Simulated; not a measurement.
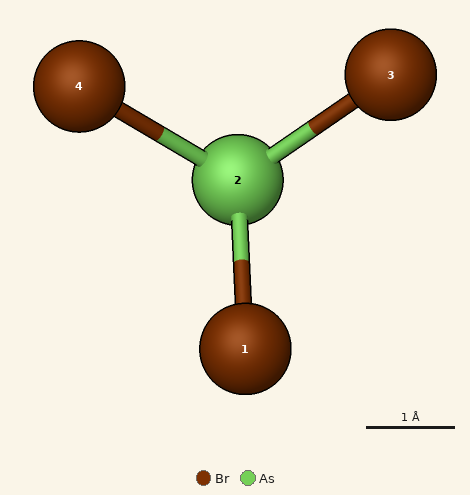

The starting structure (ball-and-stick view, seen at a tilt; atoms are numbered from 1 in the order of the input).

Geometry relaxation of AsBr$_{3}$

The run: geometry relaxation of AsBr$_{3}$ (arsenous tribromide). Method and program: B3LYP/6-31G*, RKS.

The geometry comes from this level: PBE0-D4/def2-TZVP. Figures and captions count atoms from 1; the log counts them from 0 in places.

The input
```yaml
crystal:
  periodic: [false, false, false]
  atoms:
    - symbol: Br
      position_ang: [0.779010, 0.506390, 1.865670]
    - symbol: As
      position_ang: [-0.764320, -0.142470, 0.239520]
    - symbol: Br
      position_ang: [0.404740, -1.898580, -0.758720]
    - symbol: Br
      position_ang: [-0.419420, 1.534660, -1.346470]
basis:
  gaussian:
    orbitals: "6-31G*"
hamiltonian:
  xc: {name: B3LYP}
relax:
  f_tol: 0.002
output: {orbitals: {seedname: orbitals}}
```

Run on 1 thread of Arm Neoverse V1, 24 GiB of memory available, shared host.

Launched with:
```bash
dft run run.yaml --threads 1 --pin off --max-ram 3480MiB --events-out events.jsonl --progress --plain --runs-dir runs
```

Log
```
The last accepted step is kept in runs//last_step.txt (removed where the run ends without a failure and the disk answers)
Functional definition: B3LYP
  name "B3LYP"
  parameter a0 = 0.2
  parameter ax = 0.72
  parameter ac = 0.81
  exchange = (1 - a0 - ax)*slater_x + ax*b88_x + a0*exact_x
  correlation = (1 - ac)*vwn_rpa_c + ac*lyp_c
1402 factors; integrals over basis functions are off by at most 1.9e-4 eV
mean field evaluation 1: about -270952.9177 eV, gradient 2.0e1 eV
mean field evaluation 2: about -270950.5617 eV, gradient 3.7e1 eV
mean field evaluation 4: about -270953.9699 eV, gradient 4.5e-1 eV
mean field evaluation 8: about -270953.9739 eV, gradient 2.3e-2 eV
mean field evaluation 16: about -270953.9739 eV, gradient 1.8e-5 eV
mean field -270953.97391792 eV, -9957.3748822838 hartree, gradient 1.8e-5 eV, S^2 0.000000; 0 other end points of the search recorded, 0 dependent functions left out
the calculation of the forces begins
reference -270953.97414880 eV, -9957.3748907683 hartree; 69, 69 occupied and 71, 71 virtual orbitals, 1402 factors
relax step   1: F+E_penalty+E_count = -270953.97391792 eV  Δ(F+E_penalty+E_count) = +0.000e0 eV  max|allowed force component| = 6.078e-1 eV/Å  Δτ_max = 0.0000 Å  (25 SCF iters, accepted)
these checks for a lower state are left out or cut short: starts, cluster_reference, orbital_swaps, neighbouring_geometries, increment
1402 factors; integrals over basis functions are off by at most 2.1e-4 eV
mean field -270954.01212256 eV, -9957.3762862785 hartree, gradient 1.4e-5 eV, S^2 0.000000; 0 other end points of the search recorded, 0 dependent functions left out
the calculation of the forces begins
reference -270954.01235586 eV, -9957.3762948520 hartree; 69, 69 occupied and 71, 71 virtual orbitals, 1402 factors
relax step   2: F+E_penalty+E_count = -270954.01212256 eV  Δ(F+E_penalty+E_count) = -3.820e-2 eV  max|allowed force component| = 1.572e-1 eV/Å  Δτ_max = 0.0864 Å  (27 SCF iters, accepted)
these checks for a lower state are left out or cut short: starts, cluster_reference, orbital_swaps, neighbouring_geometries, increment
1402 factors; integrals over basis functions are off by at most 2.0e-4 eV
mean field -270954.01966097 eV, -9957.3765633098 hartree, gradient 4.0e-5 eV, S^2 0.000000; 0 other end points of the search recorded, 0 dependent functions left out
the calculation of the forces begins
reference -270954.01989381 eV, -9957.3765718666 hartree; 69, 69 occupied and 71, 71 virtual orbitals, 1402 factors
relax step   3: F+E_penalty+E_count = -270954.01966097 eV  Δ(F+E_penalty+E_count) = -7.538e-3 eV  max|allowed force component| = 1.041e-2 eV/Å  Δτ_max = 0.0302 Å  (24 SCF iters, accepted)
these checks for a lower state are left out or cut short: starts, cluster_reference, orbital_swaps, neighbouring_geometries, increment
1402 factors; integrals over basis functions are off by at most 2.0e-4 eV
mean field evaluation 32: about -270954.0197 eV, gradient 1.6e-5 eV
mean field -270954.01966628 eV, -9957.3765635050 hartree, gradient 1.6e-5 eV, S^2 0.000000; 0 other end points of the search recorded, 0 dependent functions left out
the calculation of the forces begins
reference -270954.01989911 eV, -9957.3765720611 hartree; 69, 69 occupied and 71, 71 virtual orbitals, 1402 factors
relax step   4: F+E_penalty+E_count = -270954.01966628 eV  Δ(F+E_penalty+E_count) = -5.311e-6 eV  max|allowed force component| = 4.262e-4 eV/Å  Δτ_max = 0.0006 Å  (19 SCF iters, accepted)
```

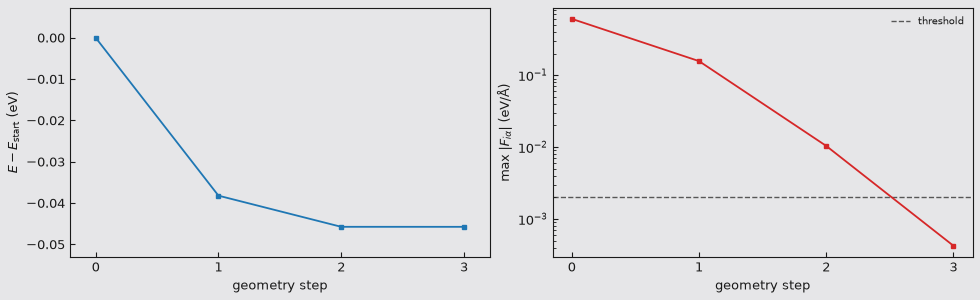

Progress of the relaxation, step by step (the first geometry is step 0 here and step 1 in the log).

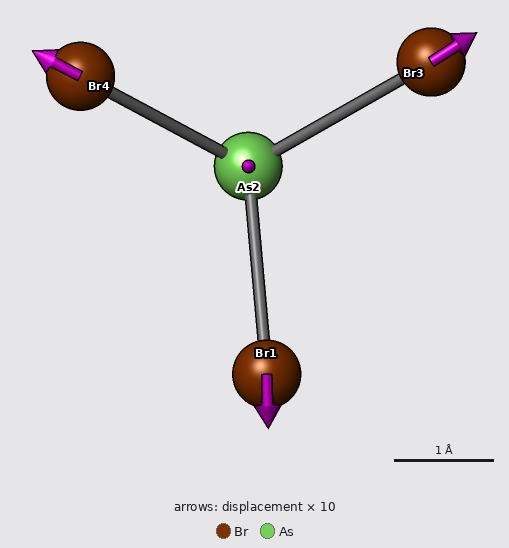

The starting structure with the displacements as pink arrows, magnified 10 times (ball-and-stick view, seen on its broad side). The two geometries are laid on each other by the best rigid fit. After 3 geometry steps the energy has fallen by 0.046 eV. Largest force component: 0.61 eV/Å at the start, 0.00043 eV/Å at the end. The largest moves after the best rigid fit, 0.057 Å, are those of Br1, Br3 and Br4. Largest moves by element: Br 0.057 Å, As 0.010 Å. Distances before and after: As2–Br3 2.334 → 2.378 Å. (Atoms are counted from 1 in the order of the input.)

```
1402 factors; integrals over basis functions are off by at most 2.0e-4 eV
mean field -270954.01966628 eV, -9957.3765635050 hartree, gradient 1.6e-5 eV, S^2 0.000000; 1 other end points of the search recorded, 0 dependent functions left out
the calculation of the forces begins
reference -270954.01989911 eV, -9957.3765720611 hartree; 69, 69 occupied and 71, 71 virtual orbitals, 1402 factors
Total energy: -270954.01989911 eV, -9957.3765720611 hartree
Atom 0 at     0.790120     0.518343     1.919897 Å, force    -0.000165    -0.000052    -0.000073 eV/Å
Atom 1 at    -0.754628    -0.140667     0.236477 Å, force     0.000426     0.000071    -0.000170 eV/Å
Atom 2 at     0.405613    -1.952429    -0.776272 Å, force    -0.000161     0.000113     0.000101 eV/Å
Atom 3 at    -0.441095     1.574754    -1.380102 Å, force    -0.000101    -0.000133     0.000142 eV/Å
Dipole moment:    -0.285833    -0.053287     0.089535 e Å
```

Trajectory as extended XYZ (Å, eV, eV/Å), 4 frames, from step=1 to step=4
```
4
Properties=species:S:1:pos:R:3:forces:R:3 step=1 energy=-270953.97392
Br    0.7790    0.5064    1.8657    0.3566   0.1727   0.5086
As   -0.7643   -0.1425    0.2395   -0.6078  -0.1133   0.1910
Br    0.4047   -1.8986   -0.7587    0.2469  -0.5349  -0.2633
Br   -0.4194    1.5347   -1.3465    0.0043   0.4755  -0.4363
4
Properties=species:S:1:pos:R:3:forces:R:3 step=2 energy=-270954.01212
Br    0.7896    0.5233    1.9497   -0.0368  -0.0357  -0.1572
As   -0.7310   -0.1363    0.2291   -0.0151  -0.0029   0.0042
Br    0.3998   -1.9813   -0.7833   -0.0071   0.1571   0.0529
Br   -0.4585    1.5942   -1.3954    0.0590  -0.1185   0.1001
4
Properties=species:S:1:pos:R:3:forces:R:3 step=3 energy=-270954.01966
Br    0.7903    0.5184    1.9200   -0.0047  -0.0017  -0.0034
As   -0.7552   -0.1408    0.2367    0.0104   0.0019  -0.0034
Br    0.4058   -1.9525   -0.7764   -0.0038   0.0039   0.0027
Br   -0.4410    1.5749   -1.3802   -0.0019  -0.0041   0.0041
4
Properties=species:S:1:pos:R:3:forces:R:3 step=4 energy=-270954.01967
Br    0.7901    0.5183    1.9199   -0.0002  -0.0001  -0.0001
As   -0.7546   -0.1407    0.2365    0.0004   0.0001  -0.0002
Br    0.4056   -1.9524   -0.7763   -0.0002   0.0001   0.0001
Br   -0.4411    1.5748   -1.3801   -0.0001  -0.0001   0.0001
```

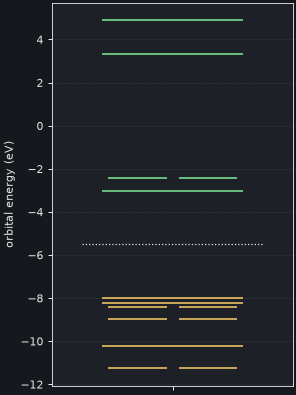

Orbital energies near the frontier; the dotted line parts filled from empty levels, and levels within 0.02 eV of each other stand side by side. Highest filled −7.99 eV, lowest empty −3.04 eV, 4.95 eV apart.

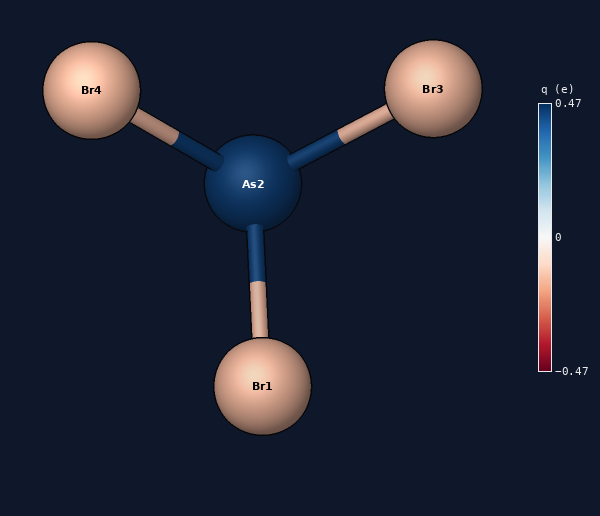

Mulliken charges, as the colour of each atom (ball-and-stick view, seen on its broad side; atoms are numbered from 1 in the order of the input). By element: Br −0.15 and As +0.44 e.

Key numbers

| quantity | value |
| --- | --- |
| outcome | converged |
| total energy | −9957.376572 hartree |
| basis functions | 140 |
| largest force | 0.000 eV/Å |
| SCF solution under orbital rotations | stable |
| HOMO | −7.99 eV |
| LUMO | −3.04 eV |
| dipole moment | 1.46 D |
| wall time | 65 s |
| peak memory | 0.47 GiB |
